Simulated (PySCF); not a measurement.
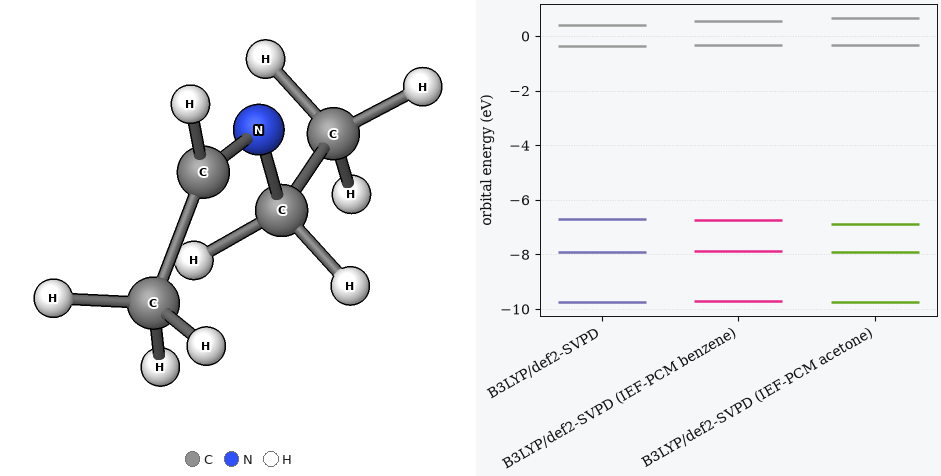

Frontier orbital energies of C₄H₉N, SMILES C/C=N\CC at one geometry, PySCF, at a PBE0-D3(BJ)/def2-SVP geometry (no frequency check). Empty levels are grey, levels within 0.1 eV stand side by side; all columns show the same few orbitals around the gap.

Question: How do the frontier levels move from column to column?

Answer: The separation grows from 6.36 eV (B3LYP/def2-SVPD) to 6.53 eV (B3LYP/def2-SVPD (IEF-PCM acetone)).

```csv
level,HOMO (eV),LUMO (eV),separation (eV)
B3LYP/def2-SVPD,−6.71,−0.35,6.36
B3LYP/def2-SVPD (IEF-PCM benzene),−6.75,−0.32,6.43
B3LYP/def2-SVPD (IEF-PCM acetone),−6.87,−0.34,6.53
```

Caveats, for all or some of the runs: empty levels above zero depend strongly on the basis; one conformer of a flexible molecule.

Timing: 3 timed runs behind this (TDDFT B3LYP/def2-SVPD; inputs of 14 atoms) needed 29 to 43 s of wall time each, on one thread of AMD EPYC. The hosts were shared with other jobs.
